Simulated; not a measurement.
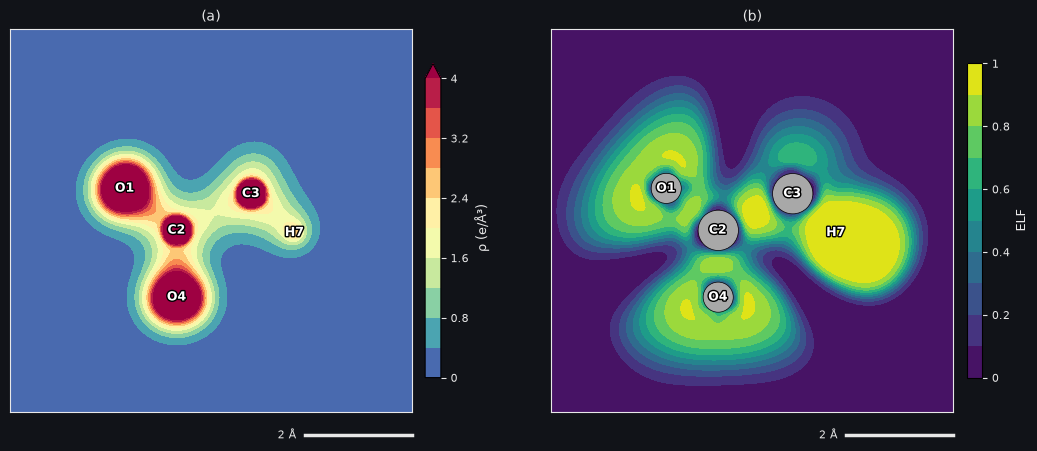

The picture shows: C2H3O2 (ac) (charge −1). (a) total electron density; (b) ELF on the plane of atoms O1, C2 and O4. Grey discs cover the atomic cores in the ELF map.

Method: DFT custom functional, Gaussian basis def2-TZVPD.

```xyz
7

O     1.3519   -0.4927    0.4505
C     0.5307    0.2961   -0.0649
C    -0.9415   -0.1924   -0.0494
O     0.7378    1.4129   -0.5846
H    -1.0140   -1.1478   -0.5791
H    -1.2537   -0.3757    0.9839
H    -1.6146    0.5339   -0.5113
```

> What does the map show?

- The plane passes through O, C and H nuclei.
- C–O (1.25 Å): the density is about 3.1 e/Å³ at the midpoint; the ELF peaks at about 0.90 between the atoms (a shared but strongly polarised pair).
- C–C (1.55 Å): ρ is about 1.6 e/Å³ halfway; the ELF peaks at about 0.95 between the atoms; a shared electron pair.
- C–H (1.09 Å): the density is about 2 e/Å³ at the midpoint; the ELF climbs to about 1 towards the hydrogen, as it does in any bond to H (a covalent bond by its length).
- The ELF also peaks beside O4 and O1, away from the bonds: lone-pair regions.

Time and hardware: the run behind this (7 atoms in its input) needed 2 s on 4 threads of Intel Xeon 6975P-C (Granite Rapids), with a peak memory of 0.46 GiB. The host was shared, so the time is rough. The program was a development build.
